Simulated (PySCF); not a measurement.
Geometry relaxation, with input and output: C2H6AlF

C2H6AlF, SMILES [CH3][Al]([CH3])[F], computed with PBE0-D3(BJ)/def2-SVPD geometry optimisation, gas phase (PySCF 2.14.0).

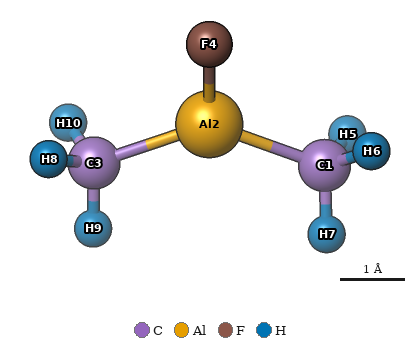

The input geometry (ball-and-stick view, seen at a tilt; atoms are numbered from 1 in the order of the input). Sticks mark near contacts.

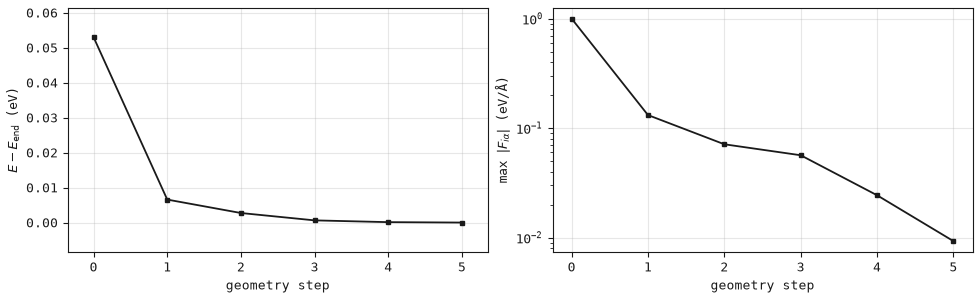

Progress of the relaxation, step by step (steps are counted from 0).

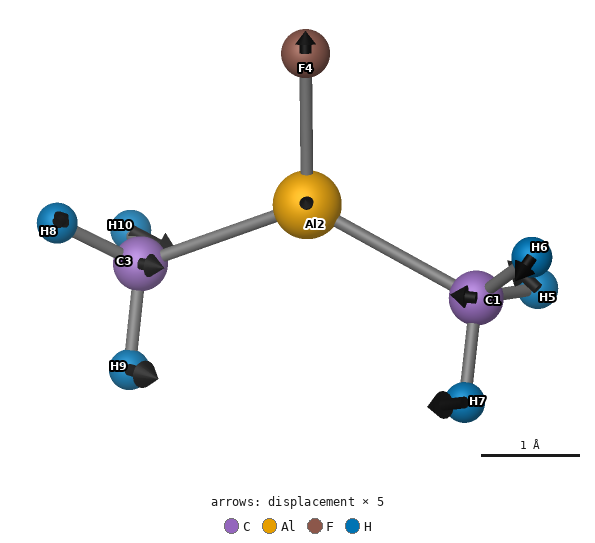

The starting structure with the displacements as black arrows, magnified 5 times (ball-and-stick view, seen at a tilt). The two geometries are laid on each other by the best rigid fit. The energy falls by 0.053 eV in 5 geometry steps. The largest force component goes from 1 to 0.0093 eV/Å. The largest moves after the best rigid fit, 0.11 Å, are those of H7 and H10. By element the largest moves are H 0.11 Å, C 0.06 Å, F 0.05 Å, Al 0.02 Å. Distances before and after: Al2–C3 1.989 → 1.944 Å, Al2–F4 1.659 → 1.688 Å, C1–H5 1.093 → 1.103 Å. Among the angles that change: C1–Al2–C3 130.1° → 128.0°. (Atoms are counted from 1 in the order of the input.)

The input that produced these results follows, with the program's output.

Input file:
```
{"job": {"xc": "PBE0", "basis": "def2-SVPD", "d3": "d3bj", "grid": 2, "kind": "geom"}, "charge": 0, "multiplicity": 1}
C      0.344156    -1.786587     0.010764
Al     0.484144     0.170807    -0.312843
C     -0.720593     1.651285     0.247361
F      1.805443     0.639752    -1.200563
H     -0.276155    -2.284999    -0.739169
H      1.333046    -2.253104    -0.042055
H     -0.087846    -2.031159     0.983138
H     -0.140327     2.550095     0.478577
H     -1.325772     1.411691     1.123425
H     -1.416096     1.932219    -0.548635
```

The first line tells a small driver script what to run in PySCF; the rest is the geometry in Å.

Launch command:
```bash
OMP_NUM_THREADS=1 python <driver script> task.json out
```

What the program printed:
```
step   0  E = -421.67966749  max force = 0.019493
step   1  E = -421.68137439  max force = 0.002564
step   2  E = -421.68151557  max force = 0.001387
step   3  E = -421.68159287  max force = 0.001101
step   4  E = -421.68161158  max force = 0.000474
step   5  E = -421.68161587  max force = 0.000180
optimisation converged
```

Trajectory as extended XYZ (Å, eV, eV/Å), 6 frames, from step=0 to step=5:
```
10
Properties=species:S:1:pos:R:3:forces:R:3 step=0 energy=-11474.48821
C     0.3442   -1.7866    0.0108    0.1267   0.7646  -0.0810
Al    0.4841    0.1708   -0.3128   -1.0024  -0.3503   0.6245
C    -0.7206    1.6513    0.2474    0.5094  -0.5691  -0.1614
F     1.8054    0.6398   -1.2006    0.6331   0.2269  -0.4312
H    -0.2762   -2.2850   -0.7392   -0.1943  -0.0653  -0.2481
H     1.3331   -2.2531   -0.0421    0.2195  -0.0515  -0.0225
H    -0.0878   -2.0312    0.9831   -0.1446  -0.0196   0.2959
H    -0.1403    2.5501    0.4786    0.1706   0.1728   0.0364
H    -1.3258    1.4117    1.1234   -0.1607  -0.1261   0.2581
H    -1.4161    1.9322   -0.5486   -0.1571   0.0177  -0.2707
10
Properties=species:S:1:pos:R:3:forces:R:3 step=1 energy=-11474.53466
C     0.0832   -1.7349   -0.2358    0.1062  -0.1318   0.0521
Al    0.5231    0.1548   -0.3309    0.0491   0.0849  -0.0224
C    -0.4540    1.6136    0.5033   -0.0651   0.0752  -0.0531
F     1.8757    0.5946   -1.2503   -0.1259  -0.0677   0.0745
H    -0.6109   -2.0731   -1.0232    0.0121   0.0869  -0.0070
H     0.9954   -2.3458   -0.3379   -0.0371  -0.0119  -0.0070
H    -0.3839   -1.9909    0.7298    0.0001   0.0156  -0.0370
H     0.1885    2.4608    0.7882    0.0274  -0.0284  -0.0175
H    -1.0370    1.3115    1.3873    0.0269  -0.0389  -0.0220
H    -1.1799    2.0095   -0.2304    0.0061   0.0162   0.0395
10
Properties=species:S:1:pos:R:3:forces:R:3 step=2 energy=-11474.53850
C     0.0910   -1.7449   -0.2346    0.0706  -0.0491   0.0703
Al    0.5098    0.1516   -0.3194    0.0370   0.0385  -0.0173
C    -0.4574    1.6241    0.5016   -0.0713   0.0201  -0.0466
F     1.8580    0.5862   -1.2403   -0.0281  -0.0254   0.0108
H    -0.6003   -2.0665   -1.0301   -0.0138   0.0485  -0.0237
H     1.0025   -2.3545   -0.3426   -0.0197   0.0056  -0.0067
H    -0.3818   -2.0112    0.7244   -0.0138  -0.0115  -0.0140
H     0.1978    2.4636    0.7793    0.0293  -0.0235  -0.0038
H    -1.0357    1.3259    1.3891    0.0074  -0.0127   0.0060
H    -1.1837    2.0259   -0.2273    0.0024   0.0096   0.0250
10
Properties=species:S:1:pos:R:3:forces:R:3 step=3 energy=-11474.54060
C     0.0982   -1.7485   -0.2286    0.0180   0.0168   0.0566
Al    0.5071    0.1509   -0.3131   -0.0069  -0.0075   0.0068
C    -0.4630    1.6274    0.4979   -0.0413  -0.0178  -0.0285
F     1.8508    0.5792   -1.2385    0.0339   0.0085  -0.0260
H    -0.5929   -2.0451   -1.0343   -0.0136   0.0059  -0.0218
H     1.0049   -2.3618   -0.3441   -0.0002  -0.0023  -0.0092
H    -0.3845   -2.0248    0.7219   -0.0101  -0.0155  -0.0065
H     0.2051    2.4576    0.7719    0.0140   0.0008   0.0100
H    -1.0338    1.3284    1.3900    0.0041   0.0050   0.0115
H    -1.1917    2.0367   -0.2230    0.0021   0.0063   0.0072
10
Properties=species:S:1:pos:R:3:forces:R:3 step=4 energy=-11474.54111
C     0.1005   -1.7480   -0.2248    0.0008   0.0220   0.0240
Al    0.5096    0.1514   -0.3122   -0.0159  -0.0135   0.0106
C    -0.4658    1.6266    0.4960   -0.0070  -0.0143  -0.0137
F     1.8524    0.5777   -1.2407    0.0244   0.0097  -0.0167
H    -0.5908   -2.0332   -1.0355   -0.0030  -0.0043  -0.0087
H     1.0039   -2.3650   -0.3444    0.0007  -0.0037  -0.0060
H    -0.3877   -2.0291    0.7213   -0.0037  -0.0078  -0.0037
H     0.2064    2.4538    0.7708    0.0004   0.0043   0.0075
H    -1.0325    1.3263    1.3904    0.0016   0.0041   0.0062
H    -1.1958    2.0397   -0.2208    0.0017   0.0035   0.0005
10
Properties=species:S:1:pos:R:3:forces:R:3 step=5 energy=-11474.54123
C     0.1005   -1.7472   -0.2237   -0.0015   0.0093   0.0054
Al    0.5111    0.1515   -0.3122   -0.0064  -0.0056   0.0042
C    -0.4662    1.6257    0.4957    0.0039  -0.0038  -0.0037
F     1.8542    0.5780   -1.2416    0.0062   0.0033  -0.0036
H    -0.5904   -2.0296   -1.0361    0.0007  -0.0024  -0.0022
H     1.0028   -2.3657   -0.3450    0.0000  -0.0021  -0.0020
H    -0.3895   -2.0305    0.7207   -0.0009  -0.0027  -0.0017
H     0.2060    2.4527    0.7720   -0.0024   0.0018   0.0029
H    -1.0321    1.3250    1.3906   -0.0005   0.0009   0.0011
H    -1.1962    2.0403   -0.2202    0.0009   0.0012  -0.0004
```

Key numbers:

| quantity | value |
| --- | --- |
| outcome | converged |
| total energy | −421.681616 hartree |
| dipole moment | 2.18 D |
| point group | C1 |
| hardware | 1 CPU thread, shared host |
| wall time | 32 s |
| peak memory | 0.59 GiB |

Hardware: one thread of Arm Neoverse V2. The machine was shared with other jobs.
